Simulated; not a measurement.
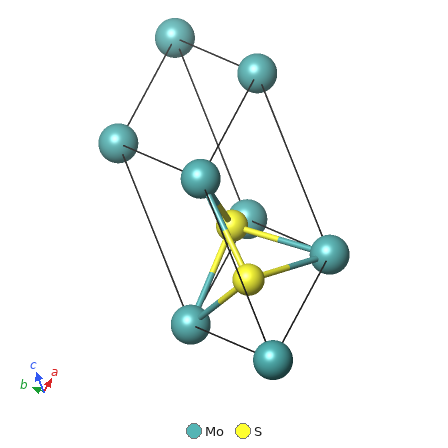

System: MoS₂, space group R3m (No. 160) (cell built by us, not taken from a database). The picture shows the cell.

Structure:
```
CELL_PARAMETERS angstrom
1.58759 0.91660 6.19395
-1.58759 0.91660 6.19395
0.00000 -1.83319 6.19395
ATOMIC_POSITIONS crystal
Mo 0.99999 0.99999 0.99999
S 0.41700 0.41700 0.41700
S 0.24968 0.24968 0.24968
```

How it was computed, with an electronic-structure code: Born effective charges by linear response at the zone centre, in units of the proton charge, Cartesian axes of the given cell; DFT, PBE, plane waves, PAW. Level: PBE, no spin polarisation.

```
            setting   value
periodic directions       3
         potentials     PAW
        wave cutoff  420 eV
             k mesh   8×8×8
```

What does the calculation give for the mean Born effective charge of each atom? The cases: Mo; S 1; S 2.

The largest in size is that of Mo, −0.87 e, and the charges add up to 0.00 e. Mo is the most anisotropic: its diagonal components run from −0.99 to −0.64 e.

```
atom  mean Born effective charge (e)  Born charge xx (e)  Born charge zz (e)
  Mo                           -0.87              -0.991              -0.635
 S 1                            0.42               0.489               0.281
 S 2                            0.45               0.503               0.355
```

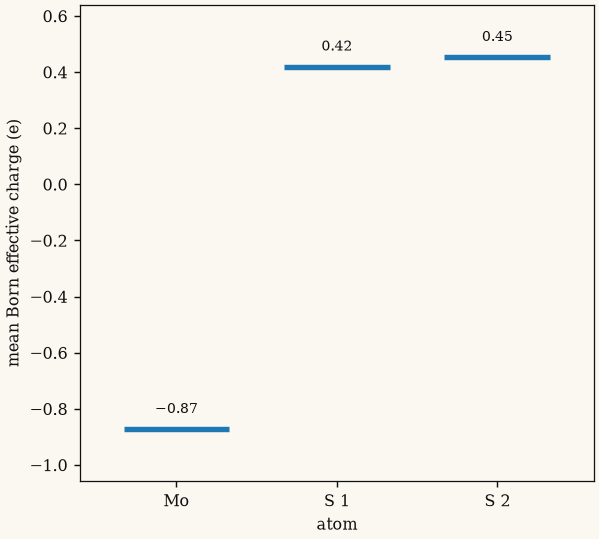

The run behind this (3 atoms in its input) took 80 s of wall time on 2 threads of Arm Neoverse V1, with a peak memory of 0.84 GiB. The command was `dft run input.yaml --threads 2 --pin off --max-ram 2211MiB --backend cpu --events-out ev --progress --plain --runs-dir out`. The host was shared with other jobs. The program was a development build.
